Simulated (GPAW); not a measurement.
# One shape, several levels: CH4Se (SMILES C[SeH])

We compute a comparison of 3 runs (PBE/real-space grid, vdW-DF/dz(dzp), PBE/dzp) of CH4Se. 

Program for the calculation: GPAW 26.7.0.

3 further runs of the same task are left out: 3 set aside as unsound or not needed.

### 1 Starting point

CH4Se: 6 atoms, total charge 0, spin state singlet. As SMILES, `C[SeH]`. The shape is that of a PBE0-D4/def2-TZVP optimisation.

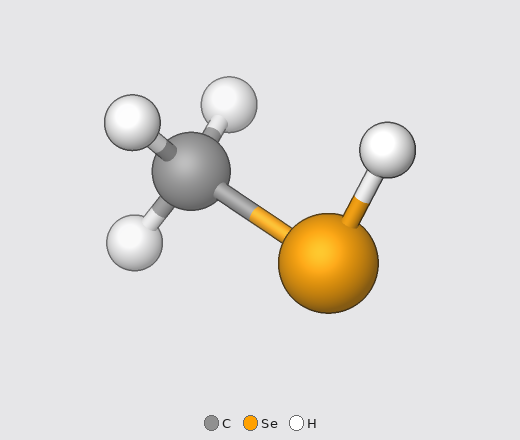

Viewed from a chosen angle; carbon grey, selenium orange, hydrogen white.

### 2 Energy and one-electron properties at PBE/real-space grid (scalar-relativistic datasets) (run 1)

The input, sp.py:

```python
import numpy as np
from ase.io.zmatrix import parse_zmatrix
from ase.units import Debye
from gpaw import GPAW

# Structure
atoms = parse_zmatrix("""
C
Se 1 1.948757
H 1 1.087455 2 110.5906
H 1 1.08905 3 109.31691 2 116.29474
H 1 1.087521 3 110.92853 4 120.61576
H 2 1.46826 1 95.36348 3 -61.59391
""")
atoms.center(vacuum=4.5)

# DFT calculator
calc = GPAW(mode="fd", h=0.18, xc="PBE", maxiter=150, txt="-")
atoms.calc = calc

energy = atoms.get_potential_energy()
print(f"Energy                  {energy:.5f} eV")
forces = atoms.get_forces()
print("Forces (eV/Ang)")
for symbol, f in zip(atoms.symbols, forces):
    print(f'{symbol:2} {f[0]:9.4f} {f[1]:9.4f} {f[2]:9.4f}')
dipole = atoms.get_dipole_moment() / Debye
print(f"Dipole: {np.linalg.norm(dipole):.3f} D")
homo, lumo = calc.get_homo_lumo()
print(f"HOMO: {homo:.3f} eV")
print(f"LUMO                    {lumo:.3f} eV")
print(f"Gap: {lumo - homo:.3f} eV")
```

Command:

```bash
$ python3 sp.py
```

Output:

```text
[...]
Number of symmetries: 1
[...]
  Number of IBZ points: 1
[...]
Spin-components: 1 (collinear spins)
Bands:           12
[...]
  Valence electrons: 14.0
[...]
  Grid points: [64 60 64]
  Charge: 0.0  # |e|
[...]
    cutoffs:
[...]
occupation numbers:
  # Zero width
[...]
xc functional:
  name: PBE with 2 nearest neighbor stencil
[...]
|iter     |     time |      energy | eigst |  dens |
[...]
|iter:   1| 00:00:04 |  -29.087603 | +1.19 |       |
[...]
|iter:  14| 00:00:22 |  -26.554692c| -7.72c| -6.11c|
Converged in 14 steps
[...]
Energy contributions relative to reference atoms: (reference = -67181.120895)
Energy contributions:
  Kinetic:          30.944227
  Coulomb:         -34.054636
  Zero:              0.064768
  External:          0.000000
  Xc:              -23.509051
  Entropy:           0.000000
  Spinorbit:         0.000000
  ----------------------------
  Free energy:     -26.554692
  Extrapolated:    -26.554692
dipole moment: (-0.269111, 0.037730, -0.069616)  # |e|*Ang
Fermi level: -3.182
[...]
Gap: 4.328 eV
Transition (v -> c):
[...]
Forces (eV/Ang)
C    -0.1557    0.0261   -0.0466
Se    0.3595   -0.1641    0.3184
H    -0.0864    0.1960    0.0001
H    -0.0438   -0.1058    0.1810
H    -0.0824   -0.1061   -0.1683
H     0.0105    0.1538   -0.2739
Dipole: 1.347 D
HOMO: -5.346 eV
LUMO                    -1.018 eV
Gap: 4.328 eV
```

Run time: 22 s. Hardware: 1 thread of Intel Xeon Platinum 8375C at 2.90GHz (Ice Lake), shared host; peak memory 0.59 GiB.

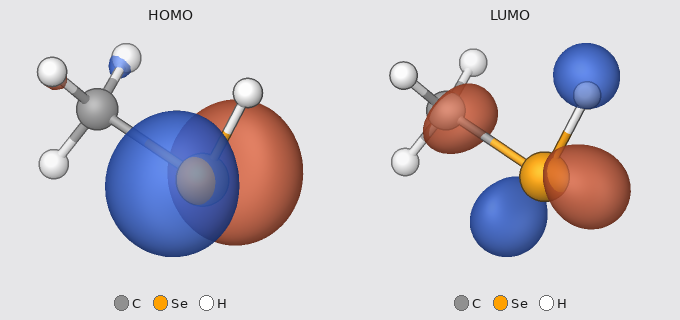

Frontier orbitals of this run, surfaces at ±0.2 Å^-3/2.

### 3 Energy and one-electron properties at vdW-DF/dz(dzp) (scalar-relativistic datasets) (run 2)

The input, sp.py:

```python
import numpy as np
from ase import Atoms
from ase.units import Bohr, Debye
from gpaw import GPAW

# Set up the molecule
positions_bohr = np.array(
              [[ -0.253979,  -0.668018,  -0.744174],
               [  1.614393,   0.485282,   2.212302],
               [ -2.263703,  -0.780835,  -0.330324],
               [  0.460904,  -2.551130,  -1.166339],
               [  0.096943,   0.567674,  -2.348363],
               [  0.345442,   2.947217,   2.376898]])
atoms = Atoms(["C", "Se", "H", "H", "H", "H"], positions=positions_bohr * Bohr)
atoms.center(vacuum=4.5)

# DFT calculator
gpaw_calc = GPAW(mode="lcao",
                 basis="dz(dzp)",
                 h=0.16,
                 xc={"name": "vdW-DF", "backend": "libvdwxc"},
                 maxiter=100,
                 txt="CH4Se.txt")
atoms.calc = gpaw_calc

energy = atoms.get_potential_energy()
print(f"Energy                  {energy:.5f} eV")
forces = atoms.get_forces()
print("Forces (eV/Ang)")
for symbol, f in zip(atoms.symbols, forces):
    print(f'{symbol:2} {f[0]:9.4f} {f[1]:9.4f} {f[2]:9.4f}')
dipole = atoms.get_dipole_moment() / Debye
print(f"Dipole: {np.linalg.norm(dipole):.3f} D")
homo, lumo = gpaw_calc.get_homo_lumo()
print(f"HOMO                    {homo:.3f} eV")
print(f"LUMO                    {lumo:.3f} eV")
print(f"Gap: {lumo - homo:.3f} eV")
```

Command:

```bash
$ python3 sp.py
```

Output:

```text
Energy                  -66.88173 eV
Forces (eV/Ang)
C    -0.1036   -0.0096   -0.1311
Se    1.1817   -0.5489    0.9876
H    -0.8222   -0.0758    0.0213
H     0.2115   -0.7162   -0.2385
H     0.0330    0.4112   -0.7138
H    -0.5015    0.9566    0.0515
Dipole: 1.135 D
HOMO                    -5.145 eV
LUMO                    -0.010 eV
Gap: 5.135 eV
```

CH4Se.txt:

```text
__  _  _
 | _ |_)|_||  |
 |__||  | ||/\| - 26.7.0

units:  Angstrom and eV
cores:  1
OpenMP: False

Versions:
  Python: 3.12.14
  ASE:    3.29.0
  Numpy:  2.5.5
  Scipy:  1.18.1
  Libxc:  7.0.0

        _gpaw.cpython-312-x86_64-linux-gnu.so

[... 60 lines left out ...]
|   |                                coordinates |     weight |
[... 140 lines left out ...]
  Fourier metric: weight=20.0, sigma=0.015
[... 198 lines left out ...]
Reference energy: -67187.659192  # eV
[... 33 lines left out ...]
convergence criteria:
[... 17 lines left out ...]
Converged in 8 steps
[... 15 lines left out ...]
dipole moment: (-0.160619, 0.023533, -0.171758)  # |e|*Ang
[... 17 lines left out ...]
Forces  # eV/Ang
|        x |        y |        z |
|----------|----------|----------|
| -0.10356 | -0.00959 | -0.13112 |  # C    0
|  1.18175 | -0.54886 |  0.98759 |  # Se   1
| -0.82224 | -0.07578 |  0.02135 |  # H    2
|  0.21151 | -0.71621 | -0.23851 |  # H    3
|  0.03302 |  0.41120 | -0.71382 |  # H    4
| -0.50147 |  0.95657 |  0.05150 |  # H    5

Force computation time: 0.137  # s

timing:  # [seconds]
  Total:  48.159  # ━━━━━━━━━━━━━━━━━━━━━━━━━━━━━━━━━━━━━━━━━━━━━━━━━━━━━━━━━
  Init:   16.512  # ━━━━━━━━━━━━━━━━━━━╸
  SCF:    31.454  # ━━━━━━━━━━━━━━━━━━━━━━━━━━━━━━━━━━━━━
  Forces:  0.137  #

Max RSS: 1949.438  # MiB
```

Run time: 49 s. Hardware: 1 thread of Intel Xeon Platinum 8375C at 2.90GHz (Ice Lake), shared host; peak memory 1.9 GiB.

### 4 The charge distribution at PBE/dzp (scalar-relativistic datasets) (run 3)

The input, calc.py:

```python
import numpy as np
from ase import Atoms
from ase.units import Bohr, Debye
from gpaw import GPAW

# Geometry
positions_bohr = np.array(
              [[ -0.253979,  -0.668018,  -0.744174],
               [  1.614393,   0.485282,   2.212302],
               [ -2.263703,  -0.780835,  -0.330324],
               [  0.460904,  -2.551130,  -1.166339],
               [  0.096943,   0.567674,  -2.348363],
               [  0.345442,   2.947217,   2.376898]])
system = Atoms(["C", "Se", "H", "H", "H", "H"], positions=positions_bohr * Bohr)
system.center(vacuum=4.5)

# DFT calculator
calc = GPAW(mode="lcao", maxiter=150, basis="dzp", h=0.18, xc="PBE", txt="-")
system.calc = calc

energy = system.get_potential_energy()
print(f"Energy                  {energy:.5f} eV")
forces = system.get_forces()
print("Forces (eV/Ang)")
for symbol, f in zip(system.symbols, forces):
    print(f'{symbol:2} {f[0]:9.4f} {f[1]:9.4f} {f[2]:9.4f}')
dipole = system.get_dipole_moment() / Debye
print(f"Dipole                  {np.linalg.norm(dipole):.3f} D")
homo, lumo = calc.get_homo_lumo()
print(f"HOMO                    {homo:.3f} eV")
print(f"LUMO = {lumo:.3f} eV")
print(f"Gap = {lumo - homo:.3f} eV")
```

Command:

```bash
$ OMP_NUM_THREADS=1 python calc.py
```

Output:

```text
[...]
Number of symmetries: 1
[...]
  Number of IBZ points: 1
[...]
basis functions: 46
Spin-components: 1 (collinear spins)
Bands:           12
[...]
  Valence electrons: 14.0
[...]
  Grid points: [60 68 64]
  Charge: 0.0  # |e|
[...]
    cutoffs:
[...]
occupation numbers:
  # Zero width
[...]
xc functional:
  name: PBE with 2 nearest neighbor stencil
[...]
|iter     |     time |      energy | eigst |  dens |
[...]
|iter:   1| 00:00:06 |  -26.888149 |      c|       |
[...]
|iter:   9| 00:00:12 |  -25.544836c|      c| -4.60c|
Converged in 9 steps
[...]
Energy contributions relative to reference atoms: (reference = -67181.120895)
Energy contributions:
  Kinetic:          30.610695
  Coulomb:         -32.487907
  Zero:              0.081861
  External:          0.000000
  Xc:              -23.749485
  Entropy:           0.000000
  Spinorbit:         0.000000
  ----------------------------
  Free energy:     -25.544836
  Extrapolated:    -25.544836
dipole moment: (-0.148602, 0.009383, -0.167101)  # |e|*Ang
Fermi level: -2.474
[...]
Gap: 4.939 eV
Transition (v -> c):
[...]
Forces (eV/Ang)
C     0.1712    0.2277    0.3095
Se    0.4886   -0.4327    0.2528
H    -0.7611   -0.0464    0.1487
H     0.2887   -0.6737   -0.1223
H     0.1333    0.4633   -0.6076
H    -0.2813    0.4758   -0.0015
Dipole                  1.075 D
HOMO                    -4.943 eV
LUMO = -0.004 eV
Gap = 4.939 eV
```

Run time: 13 s. Hardware: 1 thread of Intel Xeon Platinum 8375C at 2.90GHz (Ice Lake), shared host; peak memory 0.62 GiB.

### 5 The series

| run | level | mode | grid spacing | energy (Eh) | dipole moment (D) | HOMO energy (eV) | LUMO energy (eV) | wall time |
| --- | --- | --- | --- | --- | --- | --- | --- | --- |
| 1 | PBE/real-space grid (scalar-relativistic datasets) | fd | 0.18 | -2469.836523 | 1.35 | -5.35 | -1.02 | 22 s |
| 2 | vdW-DF/dz(dzp) (scalar-relativistic datasets) | lcao | 0.16 | -2471.558792 | 1.14 | -5.14 | -0.01 | 49 s |
| 3 | PBE/dzp (scalar-relativistic datasets) | lcao | 0.18 | -2469.799411 | 1.08 | -4.94 | 0.00 | 13 s |

### 6 What came out

| quantity | value |
| --- | --- |
| run 3: energy as printed (from the program's reference atoms) | -25.5448 eV |
| run 3: dipole moment | 1.08 D |
| run 3: HOMO energy | -4.94 eV |
| run 3: LUMO energy | 0.00 eV |
| run 3: HOMO–LUMO gap | 4.94 eV |
| run 3: largest force on an atom | 0.777 eV/Å |

What this shows: The dipole moment (its size) runs from 1.08 D (PBE/dzp) to 1.35 D (PBE/real-space grid). The HOMO–LUMO gap runs from 4.33 eV (PBE/real-space grid) to 5.13 eV (vdW-DF/dz(dzp)). The two ends differ in method and basis. Totals of different functionals can't be ranked against each other. All runs together took 84 s, the longest 49 s.
